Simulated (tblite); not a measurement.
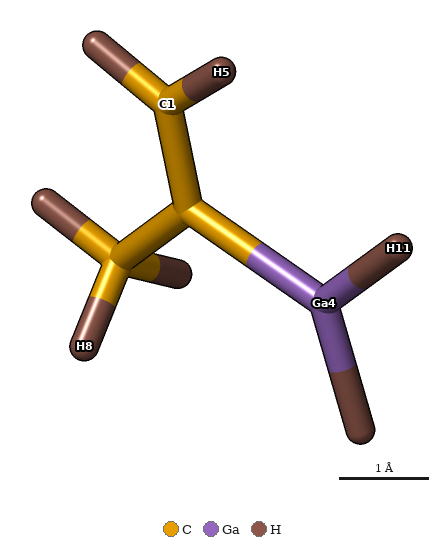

Figure 1. The starting structure (stick view, seen at a tilt; atoms are numbered from 1 in the order of the input). Sticks mark near contacts. Bond lengths as drawn: C–C 1.33 to 1.50 Å, C–Ga 2.02 Å, C–H 1.08 to 1.09 Å and Ga–H 1.59 Å.

**Run report: C3H7Ga, geometry relaxation**

C3H7Ga, SMILES C=[C](C)[GaH2], computed with GFN2-xTB, R-SCC (tblite 0.8.0).

The geometry comes from this level: GFN2-xTB.

## The program's output
```
Step     Time          Energy          fmax
LBFGS:    0 18:15:32     -302.382484        0.028549
LBFGS:    1 18:15:32     -302.382513        0.023842
LBFGS:    2 18:15:32     -302.382562        0.024340
LBFGS:    3 18:15:32     -302.382585        0.019791
LBFGS:    4 18:15:32     -302.382599        0.018661
LBFGS:    5 18:15:32     -302.382612        0.011763
LBFGS:    6 18:15:32     -302.382621        0.009025
LBFGS:    7 18:15:32     -302.382625        0.005322
LBFGS:    8 18:15:32     -302.382627        0.004791
converged: True after 8 steps
Potential energy: -11.112357 Eh
Dipole: 1.5515 D
Charges: [-0.0792 -0.0447 -0.099   0.1363  0.0587  0.0419  0.0592  0.0594  0.0477
 -0.089  -0.0913]
Final positions (angstrom):
C     -1.053982     1.120757     0.122828
C     -0.134436     0.162514     0.096427
C      0.611284    -0.316360     1.306937
Ga     0.255818    -0.673657    -1.696838
H     -1.558017     1.418054    -0.792757
H     -1.349822     1.645153     1.022514
H      0.396321    -1.374724     1.475484
H      1.687337    -0.228957     1.134571
H      0.345384     0.246623     2.201190
H      1.333018    -1.825588    -1.894358
H     -0.532906    -0.173826    -2.976007
largest displacement 0.0053 angstrom
```

## Trajectory as extended XYZ (Å, eV, eV/Å), 9 frames, from step=0 to step=8
```
11
Properties=species:S:1:pos:R:3:forces:R:3 step=0 energy=-302.38248
C    -1.0552    1.1204    0.1229    0.0126  -0.0005   0.0046
C    -0.1360    0.1617    0.0969    0.0011   0.0116  -0.0087
C     0.6109   -0.3169    1.3068   -0.0070   0.0122   0.0130
Ga    0.2598   -0.6702   -1.6975   -0.0101  -0.0244  -0.0108
H    -1.5589    1.4192   -0.7924    0.0024  -0.0056  -0.0024
H    -1.3493    1.6455    1.0227   -0.0057  -0.0004   0.0021
H     0.3961   -1.3752    1.4754    0.0024  -0.0022   0.0020
H     1.6864   -0.2282    1.1338    0.0107  -0.0057  -0.0029
H     0.3470    0.2467    2.2016   -0.0070  -0.0051  -0.0048
H     1.3335   -1.8289   -1.8933   -0.0088   0.0202  -0.0012
H    -0.5343   -0.1741   -2.9769    0.0096  -0.0003   0.0091
11
Properties=species:S:1:pos:R:3:forces:R:3 step=1 energy=-302.38251
C    -1.0551    1.1204    0.1230    0.0003   0.0098   0.0004
C    -0.1359    0.1619    0.0968    0.0117   0.0000  -0.0041
C     0.6108   -0.3168    1.3069    0.0015   0.0026  -0.0008
Ga    0.2597   -0.6705   -1.6977   -0.0112  -0.0201  -0.0061
H    -1.5589    1.4191   -0.7924    0.0038  -0.0058   0.0006
H    -1.3493    1.6455    1.0227   -0.0046  -0.0010   0.0012
H     0.3961   -1.3752    1.4755    0.0022   0.0021   0.0015
H     1.6866   -0.2283    1.1337    0.0032  -0.0050  -0.0005
H     0.3469    0.2466    2.2016   -0.0086   0.0001   0.0024
H     1.3333   -1.8286   -1.8934   -0.0066   0.0172  -0.0017
H    -0.5342   -0.1741   -2.9768    0.0083   0.0001   0.0073
11
Properties=species:S:1:pos:R:3:forces:R:3 step=2 energy=-302.38256
C    -1.0548    1.1207    0.1231    0.0048  -0.0010  -0.0056
C    -0.1356    0.1621    0.0965    0.0049   0.0027   0.0008
C     0.6107   -0.3164    1.3072    0.0144  -0.0114  -0.0160
Ga    0.2591   -0.6717   -1.6981   -0.0140  -0.0069   0.0069
H    -1.5587    1.4188   -0.7924    0.0028  -0.0030   0.0007
H    -1.3496    1.6455    1.0228   -0.0026  -0.0002   0.0015
H     0.3962   -1.3752    1.4756    0.0014   0.0080   0.0002
H     1.6869   -0.2285    1.1336   -0.0080  -0.0027   0.0046
H     0.3465    0.2465    2.2015   -0.0083   0.0061   0.0083
H     1.3330   -1.8276   -1.8934    0.0003   0.0076  -0.0033
H    -0.5337   -0.1741   -2.9764    0.0043   0.0009   0.0019
11
Properties=species:S:1:pos:R:3:forces:R:3 step=3 energy=-302.38259
C    -1.0545    1.1208    0.1231   -0.0051   0.0063  -0.0027
C    -0.1353    0.1624    0.0963    0.0121  -0.0082   0.0026
C     0.6109   -0.3164    1.3071    0.0070  -0.0054  -0.0102
Ga    0.2585   -0.6725   -1.6982   -0.0145   0.0009   0.0135
H    -1.5586    1.4185   -0.7925    0.0026  -0.0016   0.0005
H    -1.3498    1.6455    1.0229    0.0006  -0.0023  -0.0029
H     0.3963   -1.3750    1.4756    0.0000   0.0054  -0.0009
H     1.6870   -0.2287    1.1337   -0.0048  -0.0006   0.0053
H     0.3461    0.2465    2.2016   -0.0036   0.0024   0.0008
H     1.3327   -1.8269   -1.8935    0.0043   0.0016  -0.0041
H    -0.5334   -0.1741   -2.9761    0.0013   0.0015  -0.0018
11
Properties=species:S:1:pos:R:3:forces:R:3 step=4 energy=-302.38260
C    -1.0543    1.1209    0.1230    0.0011  -0.0024  -0.0020
C    -0.1350    0.1624    0.0962    0.0028  -0.0013   0.0027
C     0.6110   -0.3164    1.3069    0.0014  -0.0008  -0.0019
Ga    0.2579   -0.6730   -1.6981   -0.0123   0.0037   0.0135
H    -1.5584    1.4184   -0.7925    0.0016  -0.0003  -0.0010
H    -1.3499    1.6454    1.0229    0.0018  -0.0019  -0.0032
H     0.3964   -1.3749    1.4756   -0.0008   0.0019  -0.0013
H     1.6870   -0.2289    1.1338   -0.0001   0.0007   0.0052
H     0.3458    0.2466    2.2016   -0.0004  -0.0002  -0.0045
H     1.3327   -1.8264   -1.8937    0.0054  -0.0009  -0.0041
H    -0.5331   -0.1741   -2.9759   -0.0005   0.0017  -0.0032
11
Properties=species:S:1:pos:R:3:forces:R:3 step=5 energy=-302.38261
C    -1.0541    1.1209    0.1230    0.0015  -0.0041  -0.0001
C    -0.1347    0.1625    0.0962   -0.0019   0.0010   0.0026
C     0.6112   -0.3164    1.3068   -0.0038   0.0037   0.0059
Ga    0.2571   -0.6733   -1.6977   -0.0077   0.0027   0.0085
H    -1.5583    1.4182   -0.7925    0.0012   0.0002  -0.0022
H    -1.3500    1.6453    1.0228    0.0029  -0.0017  -0.0037
H     0.3964   -1.3747    1.4756   -0.0015  -0.0023  -0.0016
H     1.6870   -0.2290    1.1340    0.0050   0.0017   0.0043
H     0.3456    0.2466    2.2016    0.0019  -0.0017  -0.0073
H     1.3327   -1.8260   -1.8939    0.0043  -0.0011  -0.0034
H    -0.5329   -0.1740   -2.9759   -0.0019   0.0017  -0.0032
11
Properties=species:S:1:pos:R:3:forces:R:3 step=6 energy=-302.38262
C    -1.0540    1.1209    0.1229    0.0010  -0.0042   0.0003
C    -0.1344    0.1625    0.0963   -0.0047   0.0022   0.0025
C     0.6113   -0.3164    1.3068   -0.0036   0.0033   0.0076
Ga    0.2564   -0.6735   -1.6972   -0.0024  -0.0002   0.0015
H    -1.5582    1.4181   -0.7926    0.0010   0.0001  -0.0027
H    -1.3500    1.6452    1.0227    0.0029  -0.0004  -0.0024
H     0.3964   -1.3746    1.4756   -0.0017  -0.0041  -0.0014
H     1.6871   -0.2290    1.1342    0.0059   0.0020   0.0038
H     0.3454    0.2466    2.2014    0.0021  -0.0004  -0.0046
H     1.3328   -1.8258   -1.8941    0.0020   0.0003  -0.0024
H    -0.5328   -0.1739   -2.9759   -0.0026   0.0015  -0.0021
11
Properties=species:S:1:pos:R:3:forces:R:3 step=7 energy=-302.38263
C    -1.0540    1.1208    0.1229   -0.0008  -0.0020   0.0000
C    -0.1344    0.1625    0.0963   -0.0032   0.0003   0.0020
C     0.6113   -0.3164    1.3068   -0.0009   0.0007   0.0047
Ga    0.2560   -0.6736   -1.6969    0.0004  -0.0021  -0.0025
H    -1.5581    1.4181   -0.7927    0.0011  -0.0003  -0.0025
H    -1.3499    1.6452    1.0226    0.0022   0.0009  -0.0010
H     0.3964   -1.3747    1.4755   -0.0012  -0.0032  -0.0011
H     1.6872   -0.2290    1.1344    0.0036   0.0017   0.0036
H     0.3454    0.2466    2.2012    0.0010   0.0014  -0.0003
H     1.3330   -1.8257   -1.8942    0.0004   0.0014  -0.0018
H    -0.5328   -0.1739   -2.9760   -0.0026   0.0012  -0.0009
11
Properties=species:S:1:pos:R:3:forces:R:3 step=8 energy=-302.38263
C    -1.0540    1.1208    0.1228   -0.0016  -0.0004  -0.0004
C    -0.1344    0.1625    0.0964   -0.0010  -0.0018   0.0011
C     0.6113   -0.3164    1.3069    0.0013  -0.0014   0.0013
Ga    0.2558   -0.6737   -1.6968    0.0013  -0.0025  -0.0039
H    -1.5580    1.4181   -0.7928    0.0011  -0.0007  -0.0020
H    -1.3498    1.6451    1.0225    0.0013   0.0018  -0.0001
H     0.3963   -1.3747    1.4755   -0.0005  -0.0014  -0.0005
H     1.6873   -0.2290    1.1346    0.0007   0.0012   0.0034
H     0.3454    0.2466    2.2012    0.0001   0.0023   0.0028
H     1.3330   -1.8256   -1.8944   -0.0003   0.0019  -0.0016
H    -0.5329   -0.1738   -2.9760   -0.0024   0.0010   0.0000
```

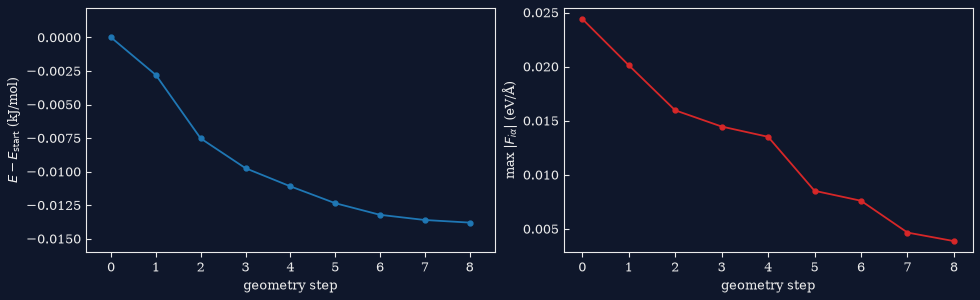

Figure 2. Progress of the relaxation, step by step (steps are counted from 0). After 8 geometry steps the energy has fallen by 0.01 kJ/mol. The largest force component goes from 0.024 to 0.0039 eV/Å. The atom that moves furthest after the best rigid fit is Ga4 (0.005 Å). By element the largest moves are Ga 0.005 Å, H 0.003 Å, C 0.002 Å. (Atoms are counted from 1 in the order of the input.)

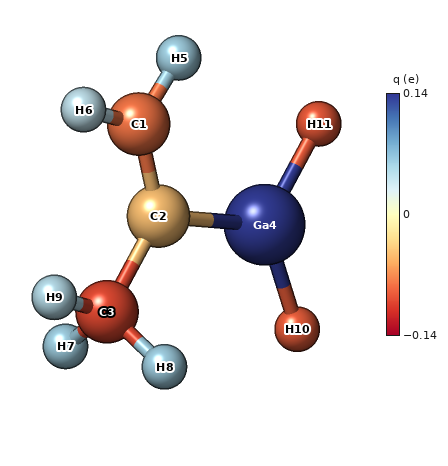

Figure 3. Mulliken charges, as the colour of each atom (ball-and-stick view, seen at a tilt; atoms are numbered from 1 in the order of the input). By element: C −0.10 to −0.04, Ga +0.14 and H −0.09 to +0.06 e.

The run was set up as follows.

## The input (script.py)
```python
import json
import numpy as np
from ase.io import read
from tblite.ase import TBLite
from ase.units import Hartree
from ase.units import Debye
from ase.optimize import LBFGS

mol = read("geom.xyz")
start = mol.get_positions()

mol.calc = TBLite(
    method="GFN2-xTB",
    charge=0,
    multiplicity=1,
    accuracy=0.1,
    verbosity=0,
)
opt = LBFGS(mol, trajectory="opt.traj", logfile="-")
done = opt.run(fmax=0.005, steps=500)
print("converged:", done, "after", opt.nsteps, "steps")
print(f"Potential energy: {mol.get_potential_energy() / Hartree:.6f} Eh")
print(f"Dipole: {np.linalg.norm(mol.get_dipole_moment()) / Debye:.4f} D")
print("Charges:", np.round(mol.get_charges(), 4))
print("Final positions (angstrom):")
for a in mol:
    print(f"{a.symbol:<2} {a.x:12.6f} {a.y:12.6f} {a.z:12.6f}")
print(f"largest displacement {np.linalg.norm(mol.positions - start, axis=1).max():.4f} angstrom")
json.dump(dict(energy=mol.get_potential_energy(), forces=mol.get_forces().tolist(), dipole=mol.get_dipole_moment().tolist(), charges=mol.get_charges().tolist(),
               symbols=mol.get_chemical_symbols(), start=start.tolist(), final=mol.positions.tolist(), success=bool(done)), open("results.json", "w"))
```

## File geom.xyz
```
11

C     -1.055240     1.120380     0.122910
C     -0.135970     0.161710     0.096940
C      0.610890    -0.316930     1.306750
Ga     0.259810    -0.670180    -1.697520
H     -1.558910     1.419160    -0.792370
H     -1.349250     1.645520     1.022710
H      0.396080    -1.375180     1.475440
H      1.686440    -0.228170     1.133750
H      0.347010     0.246680     2.201620
H      1.333470    -1.828860    -1.893330
H     -0.534330    -0.174140    -2.976910
```

Launched with:
```bash
python script.py
```

## Results in brief

- outcome: converged
- total energy: −11.112357 hartree
- largest force: 0.005 eV/Å
- dipole moment: 1.55 D
- hardware: 1 thread of Intel Xeon (Granite Rapids), 96 GiB of memory available, shared host
- peak memory: 0.089 GiB

Cost: the tblite run behind this (11 atoms in its input) took 0.4 s (wall time) on one thread of Intel Xeon 6975P-C (Granite Rapids). The machine was shared with other jobs, which can slow a run.
